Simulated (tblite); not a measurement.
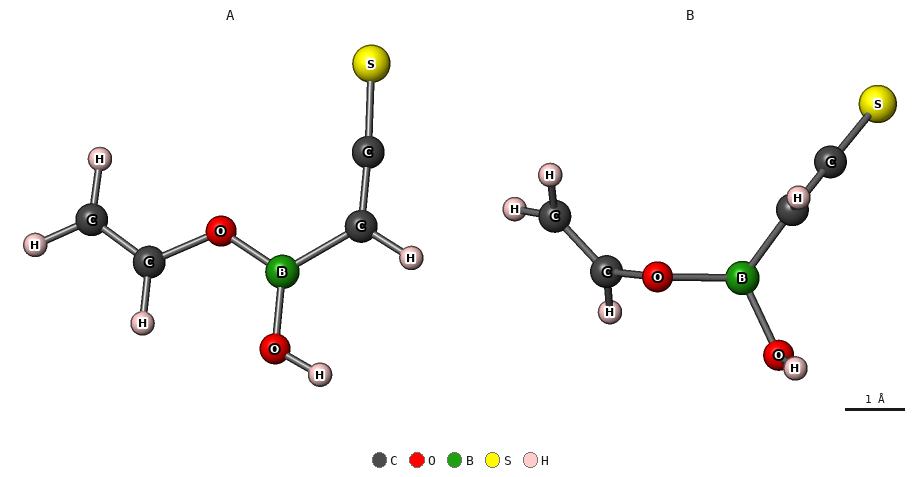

Two geometries of C$_{4}$H$_{5}$BO$_{2}$S, drawn at one scale. One is the start of a relaxation, the other its converged end. Style: ball-and-stick. Shown at a tilt.

These are results of GFN2-xTB geometry optimisation, gas phase (tblite 0.8.0), not measurements. 

### Which geometry has the lower energy?

Structure A is the relaxed one. The energy falls by 207.3 kJ/mol in 134 geometry steps. The atom that moves furthest after the best rigid fit is an H atom (1.86 Å). Largest moves by element: H 1.86 Å, S 1.45 Å, O 1.14 Å, C 0.61 Å, B 0.18 Å. Near-neighbour distances that change, for instance: B–O 1.497 → 1.354 Å, B–O 1.460 → 1.359 Å, C–S 1.623 → 1.552 Å, C–O 1.429 → 1.361 Å. Among the angles between lasting bonds that change: C–O–B 113.4° → 124.2°, B–O–H 109.7° → 117.2°, O–C–H 121.8° → 115.6°. Groups turn about C–O by about 55°. The run took 1.4 s on 1 thread of Arm Neoverse N1, on a shared host.
